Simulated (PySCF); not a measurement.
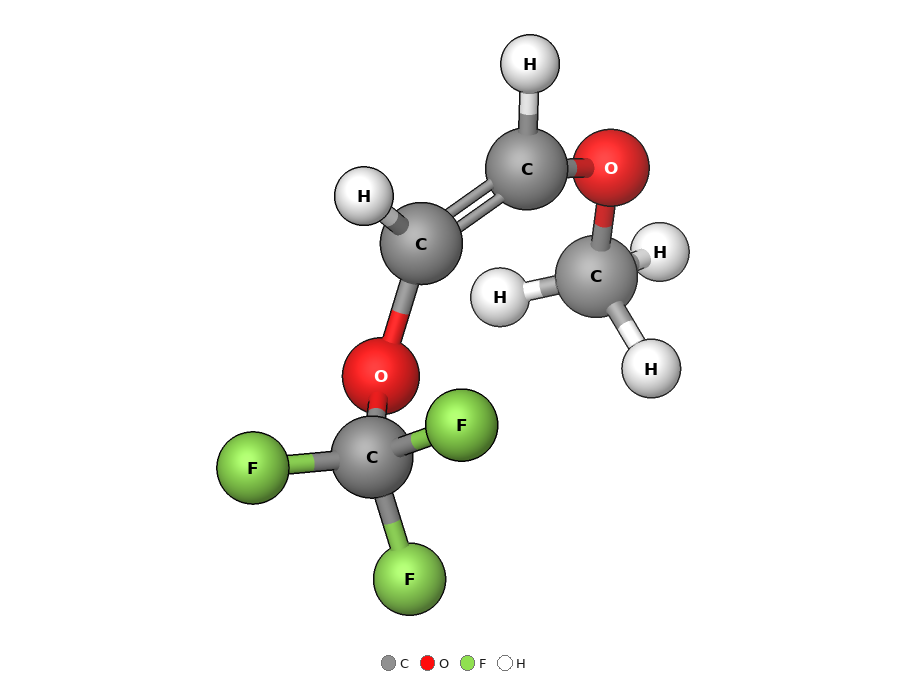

Geometry: a frame of a GFN2-xTB molecular-dynamics simulation, not a minimum. Method: PBE0/pcSseg-1, gas phase (PySCF 2.14.0).

Computed properties:

The species is C4H5F3O2 (`CO/C=C\OC(F)(F)F`).
- dipole moment: 2.20 D
- HOMO energy (Kohn–Sham orbital): −7.01 eV
- LUMO energy (Kohn–Sham orbital): 0.10 eV
- HOMO–LUMO gap: 7.11 eV

Cost: the PBE0/pcSseg-1 NMR shielding run behind this (14 atoms in its input) took 62 s on one thread (processor not recorded).
